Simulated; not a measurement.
# C3H8BFSi: molecular dynamics, part 2 of 2

The plan is to follow the molecule's vibrations and see whether its bonds hold. The start is relaxed first. Runs: 144 steps of 0.25 fs at constant energy, with velocities drawn for 500 K; 141 steps of 0.5 fs at constant energy, with velocities drawn for 1000 K. SMILES of the start: CB1CC1(F)[SiH3].

RKS PBE0-D4/STO-3G. The steps go on from the part before.

### Step 7. Run 2

141 steps of 0.5 fs at constant energy, with velocities drawn for 1000 K, from the relaxed start. H is given a mass of 3.016 u.

The input, input.yaml:

```yaml
crystal:
  periodic: [false, false, false]
  atoms:
    - { symbol: C, position_ang: [-1.208252, -1.090284, 1.542787] }
    - { symbol: B, position_ang: [-0.423653, -0.666995, 0.274809] }
    - { symbol: C, position_ang: [0.497116, -1.048459, -0.891391] }
    - { symbol: C, position_ang: [-0.176924, 0.3616, -0.850809] }
    - { symbol: F, position_ang: [-1.145129, 0.683678, -1.815894] }
    - { symbol: Si, position_ang: [1.025009, 1.763867, -0.438749] }
    - { symbol: H, position_ang: [-0.980296, -2.102766, 1.896189] }
    - { symbol: H, position_ang: [-2.290754, -1.021305, 1.359214] }
    - { symbol: H, position_ang: [-0.996141, -0.386064, 2.361569] }
    - { symbol: H, position_ang: [1.588028, -1.09937, -0.853664] }
    - { symbol: H, position_ang: [0.079944, -1.785753, -1.5884] }
    - { symbol: H, position_ang: [1.863433, 1.345192, 0.660363] }
    - { symbol: H, position_ang: [0.292809, 2.946323, -0.050908] }
    - { symbol: H, position_ang: [1.86191, 2.071035, -1.576217] }
basis:
  gaussian: { orbitals: STO-3G }
hamiltonian:
  xc: pbe0
  dispersion: d4
md:
  timestep: 0.5
  n_steps: 141
  ensemble: nve
  temperature: 1000.0
  initial_velocities: maxwell_boltzmann
  seed: 177807
  masses: [{ species: H, mass: 3.016 }]
```

Run with:

```sh
> dft run input.yaml --threads 1 --pin off --max-ram 2048MiB --backend cpu --events-out ev --progress --plain --runs-dir out
```

Log:

```text
Warning: RAYON_NUM_THREADS=1 ignored (pool sized by the plan → 1); use --threads N
Engine: dft, x86_64-unknown-linux-gnu
Functional definition: PBE0
  parameter a = 0.25
  parameter kappa = 0.804
  parameter beta = 0.06672455060314922
  exchange = (1 - a)*pbe_x(kappa = kappa, mu = beta*pi^2/3) + a*exact_x
  correlation = pbe_c(beta = beta)
612 factors; integrals over basis functions are off by at most 2.2e-5 eV
mean field evaluation 1: about -14322.5110 eV, gradient 1.7e1 eV
mean field evaluation 2: about -14322.9275 eV, gradient 1.4e1 eV
mean field evaluation 4: about -14323.5000 eV, gradient 6.0e-1 eV
mean field evaluation 8: about -14323.4207 eV, gradient 2.1e-2 eV
mean field -14323.42073555 eV, -526.3760032683 hartree, gradient 1.4e-5 eV, S^2 0.000000; 0 other end points of the search recorded, 0 dependent functions left out
[... from here on, the SCF cycles and remarks between the steps are left out, and one step in 2 is shown ...]
md step     0: t =     0.00 fs  T =  1000.0 K  F+E_penalty+E_count = -14323.67126831 eV  E_kin = 1.551120 eV  conserved = -14322.12014833 eV  (24 SCF iters)
md step     1: t =     0.50 fs  T =   993.2 K  F+E_penalty+E_count = -14323.66073235 eV  E_kin = 1.540607 eV  conserved = -14322.12012548 eV  (27 SCF iters, 3 dispersion substeps)
md step     3: t =     1.50 fs  T =   941.1 K  F+E_penalty+E_count = -14323.57953042 eV  E_kin = 1.459691 eV  conserved = -14322.11983922 eV  (28 SCF iters, 3 dispersion substeps)
md step     5: t =     2.50 fs  T =   848.6 K  F+E_penalty+E_count = -14323.43562693 eV  E_kin = 1.316302 eV  conserved = -14322.11932500 eV  (28 SCF iters, 3 dispersion substeps)
md step     7: t =     3.50 fs  T =   736.8 K  F+E_penalty+E_count = -14323.26169232 eV  E_kin = 1.142938 eV  conserved = -14322.11875396 eV  (27 SCF iters, 3 dispersion substeps)
md step     9: t =     4.50 fs  T =   628.9 K  F+E_penalty+E_count = -14323.09378006 eV  E_kin = 0.975469 eV  conserved = -14322.11831134 eV  (28 SCF iters, 3 dispersion substeps)
md step    11: t =     5.50 fs  T =   542.6 K  F+E_penalty+E_count = -14322.95975545 eV  E_kin = 0.841627 eV  conserved = -14322.11812854 eV  (29 SCF iters, 3 dispersion substeps)
md step    13: t =     6.50 fs  T =   485.5 K  F+E_penalty+E_count = -14322.87129040 eV  E_kin = 0.753069 eV  conserved = -14322.11822174 eV  (29 SCF iters, 3 dispersion substeps)
md step    15: t =     7.50 fs  T =   454.2 K  F+E_penalty+E_count = -14322.82304492 eV  E_kin = 0.704569 eV  conserved = -14322.11847638 eV  (29 SCF iters, 3 dispersion substeps)
md step    17: t =     8.50 fs  T =   439.1 K  F+E_penalty+E_count = -14322.79980693 eV  E_kin = 0.681106 eV  conserved = -14322.11870134 eV  (24 SCF iters, 3 dispersion substeps)
md step    19: t =     9.50 fs  T =   431.4 K  F+E_penalty+E_count = -14322.78793689 eV  E_kin = 0.669180 eV  conserved = -14322.11875645 eV  (28 SCF iters, 3 dispersion substeps)
md step    21: t =    10.50 fs  T =   428.7 K  F+E_penalty+E_count = -14322.78364242 eV  E_kin = 0.664978 eV  conserved = -14322.11866463 eV  (28 SCF iters, 3 dispersion substeps)
md step    23: t =    11.50 fs  T =   433.8 K  F+E_penalty+E_count = -14322.79150009 eV  E_kin = 0.672897 eV  conserved = -14322.11860320 eV  (27 SCF iters, 3 dispersion substeps)
md step    25: t =    12.50 fs  T =   448.5 K  F+E_penalty+E_count = -14322.81441860 eV  E_kin = 0.695696 eV  conserved = -14322.11872225 eV  (27 SCF iters, 3 dispersion substeps)
md step    27: t =    13.50 fs  T =   468.1 K  F+E_penalty+E_count = -14322.84503487 eV  E_kin = 0.726041 eV  conserved = -14322.11899348 eV  (27 SCF iters, 3 dispersion substeps)
md step    29: t =    14.50 fs  T =   482.2 K  F+E_penalty+E_count = -14322.86723572 eV  E_kin = 0.747988 eV  conserved = -14322.11924730 eV  (27 SCF iters, 3 dispersion substeps)
md step    31: t =    15.50 fs  T =   481.3 K  F+E_penalty+E_count = -14322.86587597 eV  E_kin = 0.746546 eV  conserved = -14322.11933009 eV  (27 SCF iters, 3 dispersion substeps)
md step    33: t =    16.50 fs  T =   462.1 K  F+E_penalty+E_count = -14322.83595900 eV  E_kin = 0.716759 eV  conserved = -14322.11920031 eV  (27 SCF iters, 3 dispersion substeps)
md step    35: t =    17.50 fs  T =   429.7 K  F+E_penalty+E_count = -14322.78540057 eV  E_kin = 0.666480 eV  conserved = -14322.11892070 eV  (25 SCF iters, 3 dispersion substeps)
md step    37: t =    18.50 fs  T =   395.1 K  F+E_penalty+E_count = -14322.73140610 eV  E_kin = 0.612801 eV  conserved = -14322.11860555 eV  (27 SCF iters, 3 dispersion substeps)
md step    39: t =    19.50 fs  T =   370.8 K  F+E_penalty+E_count = -14322.69359257 eV  E_kin = 0.575230 eV  conserved = -14322.11836224 eV  (27 SCF iters, 3 dispersion substeps)
md step    41: t =    20.50 fs  T =   366.8 K  F+E_penalty+E_count = -14322.68717941 eV  E_kin = 0.568917 eV  conserved = -14322.11826211 eV  (27 SCF iters, 3 dispersion substeps)
md step    43: t =    21.50 fs  T =   386.9 K  F+E_penalty+E_count = -14322.71839512 eV  E_kin = 0.600066 eV  conserved = -14322.11832889 eV  (27 SCF iters, 3 dispersion substeps)
md step    45: t =    22.50 fs  T =   428.3 K  F+E_penalty+E_count = -14322.78291890 eV  E_kin = 0.664378 eV  conserved = -14322.11854045 eV  (27 SCF iters, 3 dispersion substeps)
md step    47: t =    23.50 fs  T =   482.5 K  F+E_penalty+E_count = -14322.86726423 eV  E_kin = 0.748427 eV  conserved = -14322.11883700 eV  (27 SCF iters, 3 dispersion substeps)
md step    49: t =    24.50 fs  T =   537.4 K  F+E_penalty+E_count = -14322.95265845 eV  E_kin = 0.833529 eV  conserved = -14322.11912957 eV  (27 SCF iters, 3 dispersion substeps)
md step    51: t =    25.50 fs  T =   581.1 K  F+E_penalty+E_count = -14323.02073064 eV  E_kin = 0.901409 eV  conserved = -14322.11932148 eV  (28 SCF iters, 3 dispersion substeps)
md step    53: t =    26.50 fs  T =   606.1 K  F+E_penalty+E_count = -14323.05954533 eV  E_kin = 0.940198 eV  conserved = -14322.11934767 eV  (28 SCF iters, 3 dispersion substeps)
md step    55: t =    27.50 fs  T =   611.3 K  F+E_penalty+E_count = -14323.06745626 eV  E_kin = 0.948237 eV  conserved = -14322.11921970 eV  (28 SCF iters, 3 dispersion substeps)
md step    57: t =    28.50 fs  T =   601.6 K  F+E_penalty+E_count = -14323.05223904 eV  E_kin = 0.933204 eV  conserved = -14322.11903463 eV  (28 SCF iters, 3 dispersion substeps)
md step    59: t =    29.50 fs  T =   584.3 K  F+E_penalty+E_count = -14323.02516633 eV  E_kin = 0.906246 eV  conserved = -14322.11892052 eV  (28 SCF iters, 3 dispersion substeps)
md step    61: t =    30.50 fs  T =   563.7 K  F+E_penalty+E_count = -14322.99335494 eV  E_kin = 0.874410 eV  conserved = -14322.11894449 eV  (28 SCF iters, 3 dispersion substeps)
md step    63: t =    31.50 fs  T =   539.6 K  F+E_penalty+E_count = -14322.95602318 eV  E_kin = 0.836982 eV  conserved = -14322.11904167 eV  (28 SCF iters, 3 dispersion substeps)
md step    65: t =    32.50 fs  T =   508.8 K  F+E_penalty+E_count = -14322.90820206 eV  E_kin = 0.789134 eV  conserved = -14322.11906760 eV  (28 SCF iters, 3 dispersion substeps)
md step    67: t =    33.50 fs  T =   470.8 K  F+E_penalty+E_count = -14322.84912918 eV  E_kin = 0.730205 eV  conserved = -14322.11892417 eV  (28 SCF iters, 3 dispersion substeps)
md step    69: t =    34.50 fs  T =   431.6 K  F+E_penalty+E_count = -14322.78807636 eV  E_kin = 0.669434 eV  conserved = -14322.11864208 eV  (28 SCF iters, 3 dispersion substeps)
md step    71: t =    35.50 fs  T =   402.5 K  F+E_penalty+E_count = -14322.74260368 eV  E_kin = 0.624249 eV  conserved = -14322.11835457 eV  (29 SCF iters, 3 dispersion substeps)
md step    73: t =    36.50 fs  T =   394.7 K  F+E_penalty+E_count = -14322.73045969 eV  E_kin = 0.612246 eV  conserved = -14322.11821396 eV  (29 SCF iters, 3 dispersion substeps)
md step    75: t =    37.50 fs  T =   413.9 K  F+E_penalty+E_count = -14322.76031841 eV  E_kin = 0.642011 eV  conserved = -14322.11830728 eV  (28 SCF iters, 3 dispersion substeps)
md step    77: t =    38.50 fs  T =   456.2 K  F+E_penalty+E_count = -14322.82631270 eV  E_kin = 0.707692 eV  conserved = -14322.11862069 eV  (28 SCF iters, 3 dispersion substeps)
md step    79: t =    39.50 fs  T =   509.2 K  F+E_penalty+E_count = -14322.90886713 eV  E_kin = 0.789825 eV  conserved = -14322.11904213 eV  (28 SCF iters, 3 dispersion substeps)
md step    81: t =    40.50 fs  T =   555.9 K  F+E_penalty+E_count = -14322.98166641 eV  E_kin = 0.862264 eV  conserved = -14322.11940253 eV  (28 SCF iters, 3 dispersion substeps)
md step    83: t =    41.50 fs  T =   581.8 K  F+E_penalty+E_count = -14323.02202845 eV  E_kin = 0.902474 eV  conserved = -14322.11955417 eV  (27 SCF iters, 3 dispersion substeps)
md step    85: t =    42.50 fs  T =   580.6 K  F+E_penalty+E_count = -14323.01996501 eV  E_kin = 0.900519 eV  conserved = -14322.11944616 eV  (27 SCF iters, 3 dispersion substeps)
md step    87: t =    43.50 fs  T =   555.9 K  F+E_penalty+E_count = -14322.98136155 eV  E_kin = 0.862210 eV  conserved = -14322.11915166 eV  (27 SCF iters, 3 dispersion substeps)
md step    89: t =    44.50 fs  T =   518.9 K  F+E_penalty+E_count = -14322.92366476 eV  E_kin = 0.804838 eV  conserved = -14322.11882720 eV  (27 SCF iters, 3 dispersion substeps)
md step    91: t =    45.50 fs  T =   482.1 K  F+E_penalty+E_count = -14322.86648500 eV  E_kin = 0.747857 eV  conserved = -14322.11862788 eV  (27 SCF iters, 3 dispersion substeps)
md step    93: t =    46.50 fs  T =   453.6 K  F+E_penalty+E_count = -14322.82218407 eV  E_kin = 0.703563 eV  conserved = -14322.11862143 eV  (28 SCF iters, 3 dispersion substeps)
md step    95: t =    47.50 fs  T =   433.8 K  F+E_penalty+E_count = -14322.79166203 eV  E_kin = 0.672912 eV  conserved = -14322.11874998 eV  (28 SCF iters, 3 dispersion substeps)
md step    97: t =    48.50 fs  T =   418.2 K  F+E_penalty+E_count = -14322.76758113 eV  E_kin = 0.648702 eV  conserved = -14322.11887901 eV  (28 SCF iters, 3 dispersion substeps)
md step    99: t =    49.50 fs  T =   401.9 K  F+E_penalty+E_count = -14322.74231051 eV  E_kin = 0.623418 eV  conserved = -14322.11889265 eV  (29 SCF iters, 3 dispersion substeps)
md step   101: t =    50.50 fs  T =   384.3 K  F+E_penalty+E_count = -14322.71492389 eV  E_kin = 0.596160 eV  conserved = -14322.11876382 eV  (29 SCF iters, 3 dispersion substeps)
md step   103: t =    51.50 fs  T =   370.4 K  F+E_penalty+E_count = -14322.69305005 eV  E_kin = 0.574496 eV  conserved = -14322.11855426 eV  (29 SCF iters, 3 dispersion substeps)
md step   105: t =    52.50 fs  T =   368.1 K  F+E_penalty+E_count = -14322.68931531 eV  E_kin = 0.570947 eV  conserved = -14322.11836837 eV  (28 SCF iters, 3 dispersion substeps)
md step   107: t =    53.50 fs  T =   384.7 K  F+E_penalty+E_count = -14322.71504674 eV  E_kin = 0.596749 eV  conserved = -14322.11829800 eV  (25 SCF iters, 3 dispersion substeps)
md step   109: t =    54.50 fs  T =   423.0 K  F+E_penalty+E_count = -14322.77451250 eV  E_kin = 0.656124 eV  conserved = -14322.11838886 eV  (28 SCF iters, 3 dispersion substeps)
md step   111: t =    55.50 fs  T =   479.2 K  F+E_penalty+E_count = -14322.86199637 eV  E_kin = 0.743370 eV  conserved = -14322.11862678 eV  (28 SCF iters, 3 dispersion substeps)
md step   113: t =    56.50 fs  T =   543.9 K  F+E_penalty+E_count = -14322.96262360 eV  E_kin = 0.843682 eV  conserved = -14322.11894207 eV  (28 SCF iters, 3 dispersion substeps)
md step   115: t =    57.50 fs  T =   604.3 K  F+E_penalty+E_count = -14323.05662806 eV  E_kin = 0.937396 eV  conserved = -14322.11923179 eV  (28 SCF iters, 3 dispersion substeps)
md step   117: t =    58.50 fs  T =   648.8 K  F+E_penalty+E_count = -14323.12576164 eV  E_kin = 1.006370 eV  conserved = -14322.11939209 eV  (28 SCF iters, 3 dispersion substeps)
md step   119: t =    59.50 fs  T =   670.7 K  F+E_penalty+E_count = -14323.15970458 eV  E_kin = 1.040343 eV  conserved = -14322.11936197 eV  (28 SCF iters, 3 dispersion substeps)
md step   121: t =    60.50 fs  T =   670.8 K  F+E_penalty+E_count = -14323.15968382 eV  E_kin = 1.040515 eV  conserved = -14322.11916861 eV  (27 SCF iters, 3 dispersion substeps)
md step   123: t =    61.50 fs  T =   656.3 K  F+E_penalty+E_count = -14323.13686965 eV  E_kin = 1.017945 eV  conserved = -14322.11892453 eV  (27 SCF iters, 3 dispersion substeps)
md step   124: t =    62.00 fs  T =   646.4 K  F+E_penalty+E_count = -14323.12153883 eV  E_kin = 1.002712 eV  conserved = -14322.11882652 eV  (26 SCF iters, 3 dispersion substeps)
[...]
Error: SIGTERM received: run cancelled behind 977 evaluations of the mean field
```

Run time: 16 min. Hardware: 1 thread of an x86-64 CPU, shared host.

### Step 8. Frames and traces

The run was stopped at its time limit after 124 steps, short of the number asked for. What follows covers the steps that were done.

One step in 7; energies are changes from step 0:

```csv
time (fs),T (K),potential energy change (meV/atom),total energy change (meV/atom)
0.0,1000,0.0,0.00
3.5,737,29.3,0.10
7.0,467,59.2,0.13
10.5,429,63.4,0.11
14.0,477,58.1,0.07
17.5,430,63.3,0.09
21.0,374,69.5,0.13
24.5,537,51.3,0.07
28.0,608,43.5,0.07
31.5,540,51.1,0.08
35.0,415,64.9,0.12
38.5,456,60.4,0.11
42.0,585,46.1,0.04
45.5,482,57.5,0.11
49.0,410,65.4,0.09
52.5,368,70.1,0.13
56.0,511,54.2,0.10
59.5,671,36.5,0.06
62.0,646,39.3,0.09
```

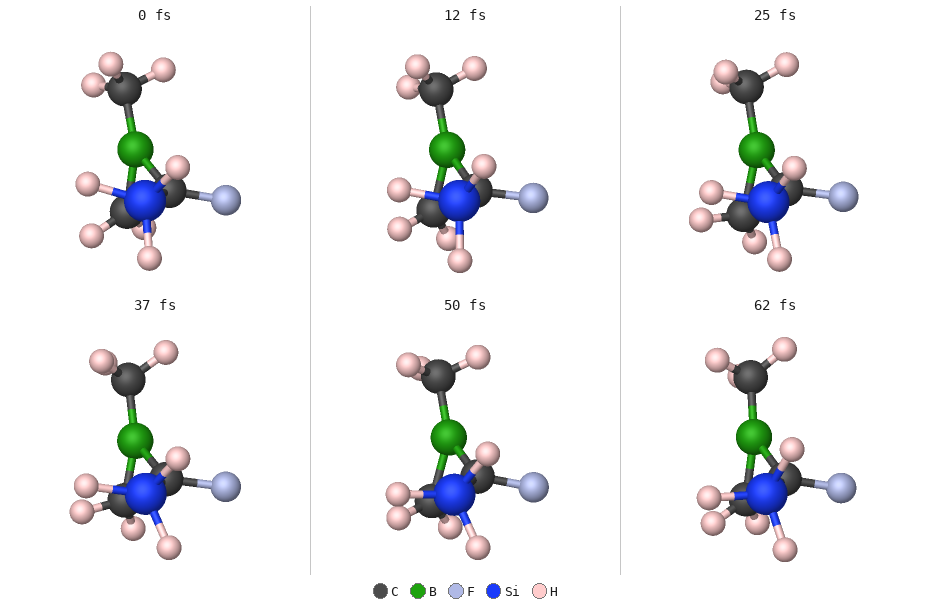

Six frames of the run, seen from a free direction. Sticks join atoms within a bonding distance in each frame.

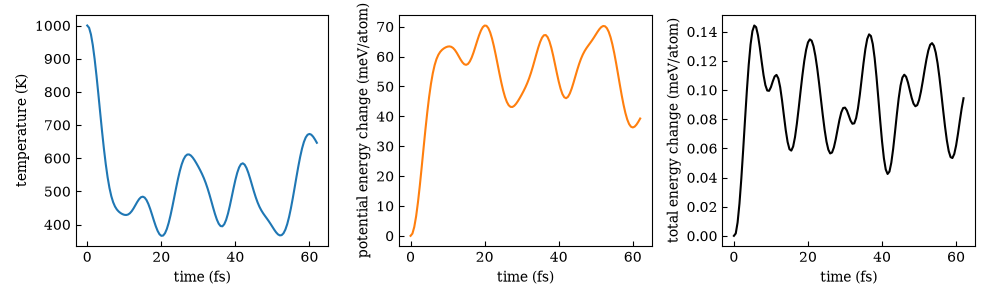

Time series of the run, each on its own scale.

### Step 9. Positions and forces

Extended XYZ, with forces in eV/Å:

```xyz
14
time_fs=9.0 T=435 dE=0.8783
C    -1.204   -1.055    1.489   -1.479   -0.875    1.989
B    -0.475   -0.755    0.237    0.555    1.978    0.153
C     0.482   -1.134   -0.814    1.433    0.529   -3.191
C    -0.100    0.315   -0.809   -2.639    1.046   -0.722
F    -1.113    0.734   -1.750    0.435   -0.923    0.253
Si    0.972    1.808   -0.479    1.227   -1.339    0.548
H    -1.012   -2.056    1.825   -0.209   -1.247    0.175
H    -2.287   -0.920    1.395   -0.212   -0.083   -0.216
H    -0.957   -0.472    2.377    0.459    0.890   -0.184
H     1.551   -1.020   -0.768    0.917   -0.489    0.930
H     0.310   -1.756   -1.700   -0.642   -0.331    0.270
H     1.820    1.193    0.501    0.382    0.568    0.532
H     0.364    3.029    0.032   -0.046   -0.346   -0.350
H     1.841    1.938   -1.621   -0.181    0.624   -0.187
14
time_fs=17.5 T=430 dE=0.8859
C    -1.262   -1.080    1.540    0.915   -0.638   -0.659
B    -0.491   -0.740    0.216    0.498   -1.159    0.630
C     0.550   -1.171   -0.881   -0.148    2.558    0.935
C    -0.145    0.323   -0.803    1.526   -0.199    0.612
F    -1.077    0.753   -1.689   -2.424    0.008   -2.471
Si    0.951    1.818   -0.505    2.555   -1.980    0.974
H    -1.105   -2.171    1.774   -0.490    1.268    0.327
H    -2.329   -0.840    1.396    0.109   -0.167    0.384
H    -0.838   -0.408    2.334   -0.507   -0.762   -0.404
H     1.615   -1.054   -0.521   -1.106   -0.494   -0.736
H     0.403   -1.807   -1.772   -0.021    0.074    0.606
H     1.858    1.177    0.464   -0.161    0.973   -0.151
H     0.416    3.041    0.038   -0.305   -0.019   -0.218
H     1.779    1.946   -1.698   -0.442    0.538    0.171
14
time_fs=26.5 T=606 dE=0.6117
C    -1.292   -1.121    1.544    0.274    0.905   -2.135
B    -0.477   -0.783    0.227   -0.085   -0.745   -0.475
C     0.595   -1.082   -0.914   -2.213   -0.133    1.849
C    -0.135    0.331   -0.776   -0.002    0.239   -0.532
F    -1.115    0.766   -1.702   -0.153   -0.770   -0.330
Si    0.986    1.786   -0.510    0.274    0.772    0.131
H    -1.283   -2.157    1.824    0.277   -0.769    0.584
H    -2.340   -0.797    1.471    0.108    0.131   -0.038
H    -0.800   -0.461    2.256    0.040   -0.088    0.948
H     1.546   -1.176   -0.396    0.837    0.553   -0.519
H     0.475   -1.831   -1.711   -0.219    0.437    0.104
H     1.922    1.355    0.446    0.956   -0.151    0.662
H     0.404    3.023   -0.014   -0.257   -0.410   -0.114
H     1.628    2.082   -1.760    0.163    0.028   -0.135
14
time_fs=35.5 T=402 dE=0.9287
C    -1.298   -1.144    1.465   -0.811   -0.532    3.312
B    -0.471   -0.864    0.216   -1.242    2.205    0.398
C     0.548   -1.005   -0.840    2.108   -3.479   -1.169
C    -0.123    0.353   -0.772   -1.917    0.276   -0.238
F    -1.163    0.751   -1.734    1.699   -1.075    1.189
Si    1.041    1.768   -0.507    0.916    1.330    0.361
H    -1.412   -2.158    1.949    0.436    0.516   -1.280
H    -2.326   -0.716    1.532    0.577    0.020   -0.752
H    -0.784   -0.585    2.312   -0.165   -0.223   -1.059
H     1.572   -1.164   -0.431   -0.229    1.041   -0.344
H     0.489   -1.768   -1.632   -0.544    0.424   -0.251
H     2.127    1.532    0.504   -0.891   -0.058   -1.121
H     0.319    2.930   -0.082   -0.260    0.114    0.429
H     1.504    2.218   -1.824    0.324   -0.559    0.525
14
time_fs=44.5 T=519 dE=0.7476
C    -1.335   -1.175    1.506    0.306    0.546   -1.495
B    -0.531   -0.814    0.224    0.900    0.736    0.318
C     0.573   -1.075   -0.806   -1.127    1.728   -0.159
C    -0.197    0.370   -0.772    1.839   -1.621    1.284
F    -1.155    0.697   -1.730    0.083   -0.032   -0.369
Si    1.105    1.785   -0.497   -3.568    0.807   -0.641
H    -1.460   -2.183    1.857   -0.258   -0.973   -0.299
H    -2.258   -0.623    1.449   -1.022    0.026    0.392
H    -0.753   -0.692    2.264    0.702    0.816    1.106
H     1.621   -0.940   -0.533    0.035   -0.406   -0.128
H     0.382   -1.689   -1.665    0.114   -0.943   -0.538
H     2.204    1.679    0.372    0.763   -0.561    0.667
H     0.198    2.840   -0.058    0.654    0.014    0.287
H     1.470    2.238   -1.799    0.579   -0.138   -0.424
14
time_fs=53.0 T=374 dE=0.9733
C    -1.362   -1.176    1.518    0.161    1.155   -0.643
B    -0.548   -0.726    0.266    1.772   -2.151    0.657
C     0.563   -1.088   -0.815   -1.273    1.253   -0.317
C    -0.187    0.323   -0.728    1.407    1.611   -1.655
F    -1.136    0.639   -1.729    0.205    0.134    0.263
Si    1.098    1.819   -0.499   -0.616   -0.896   -0.267
H    -1.527   -2.282    1.660    0.210    1.339    0.064
H    -2.311   -0.572    1.443    0.617   -0.978    0.941
H    -0.674   -0.710    2.311   -1.368   -0.939   -0.508
H     1.626   -0.812   -0.670   -0.443   -1.274   -0.035
H     0.311   -1.724   -1.712    0.530    0.380    1.270
H     2.341    1.703    0.312   -1.124   -0.366   -0.290
H     0.198    2.785    0.038    0.169    0.800    0.246
H     1.550    2.210   -1.828   -0.247   -0.066    0.275
14
time_fs=62.0 T=646 dE=0.5497
C    -1.377   -1.128    1.479    0.343   -0.985   -0.458
B    -0.452   -0.732    0.331    0.147    1.502   -1.120
C     0.493   -1.029   -0.824    2.162   -1.009    0.486
C    -0.104    0.350   -0.750   -1.263    0.937    0.027
F    -1.109    0.586   -1.720   -0.107    0.457    0.244
Si    1.064    1.838   -0.509   -0.476    0.177   -0.123
H    -1.566   -2.192    1.470    0.074   -0.737    0.378
H    -2.329   -0.659    1.616   -0.853    0.996   -0.403
H    -0.804   -0.876    2.355    0.570   -0.081    1.154
H     1.577   -0.951   -0.801    0.440   -0.349    0.782
H     0.305   -1.755   -1.587   -0.987   -0.619   -0.844
H     2.282    1.630    0.226   -0.135   -0.473    0.470
H     0.274    2.873    0.176    0.508   -0.227   -0.581
H     1.586    2.176   -1.816   -0.424    0.411   -0.012
```

Reading of run 2. The temperature starts at 1000 K and averages 496 K in the second half, where it ranges from 367 to 673 K. About half is expected from a start at a minimum: kinetic energy passes into potential energy until both shares match. The total energy strays from its start by at most 0.14 meV/atom, 0.3 % of the mean kinetic energy, so a step of 0.5 fs is short enough over this time. The bonding pattern survives the run.

### Step 10. Summary of results

This closing draws on all 2 parts.

```
                                 quantity                                    value
                  relaxation of the start                 10 moves, 1.135 eV lower
                            run 1: length                     144 steps of 0.25 fs
  run 1: temperature, first and last step                            500 and 205 K
          run 1: temperature, second half            mean 305 K, from 205 to 397 K
     run 1: potential energy, second half  +22 meV/atom from this run's first step
run 1: largest change of the total energy                            0.05 meV/atom
            run 1: bonds formed or broken                                        0
                            run 2: length           124 steps of 0.5 fs, cut short
  run 2: temperature, first and last step                           1000 and 646 K
          run 2: temperature, second half            mean 496 K, from 367 to 673 K
     run 2: potential energy, second half  +56 meV/atom from this run's first step
run 2: largest change of the total energy                            0.14 meV/atom
            run 2: bonds formed or broken                                        0
```

What this shows: Mean temperatures of the second halves: 305 K, 496 K. No bond formed or broke in any run. The run was cut short, and these figures cover the steps done. 62 fs on 14 atoms is far too short and small for converged averages. In so small a basis the energies are only a sketch.
